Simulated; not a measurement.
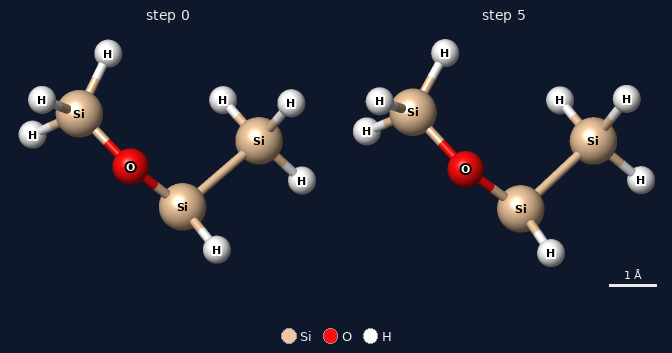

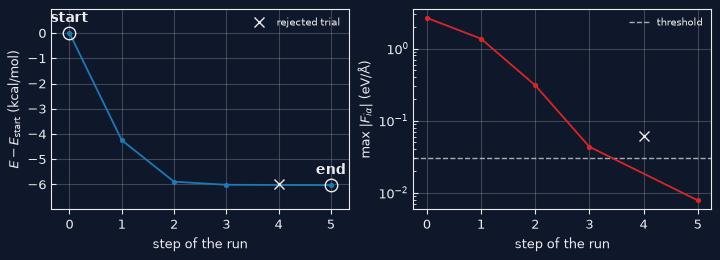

First and last geometry of a relaxation of Si3H7O (multiplicity 2) (coarse preliminary run), with the history of the run. A ball-and-stick model, seen at a tilt.

The start comes from a force field.

These are results of UKS PBE-D4/def2-SVP, not measurements. Set-up: force threshold 0.03 eV/Å; at most 200 steps.

> What do the curves and the structures tell?

It converged. The energy falls by 6.03 kcal/mol in 4 accepted moves (5 points after the start). The largest force component goes from 2.7 to 0.0078 eV/Å. The line search rejected the trial step at point 4 of the run, counted from 0. The largest move after the best rigid fit is that of an H atom, 0.11 Å. Largest moves by element: H 0.11 Å, Si 0.07 Å, O 0.06 Å. Near-neighbour distances that change, for instance: O–Si 1.598 → 1.681 Å, H–Si 1.449 → 1.506 Å, Si–Si 2.409 → 2.359 Å, O–Si 1.641 → 1.686 Å. Bond angles that change, for instance: Si–Si–H 107.2° → 112.6°, Si–Si–H 108.4° → 113.5°, Si–Si–H 105.2° → 109.3°. The run took about 28 core-seconds on a shared host.
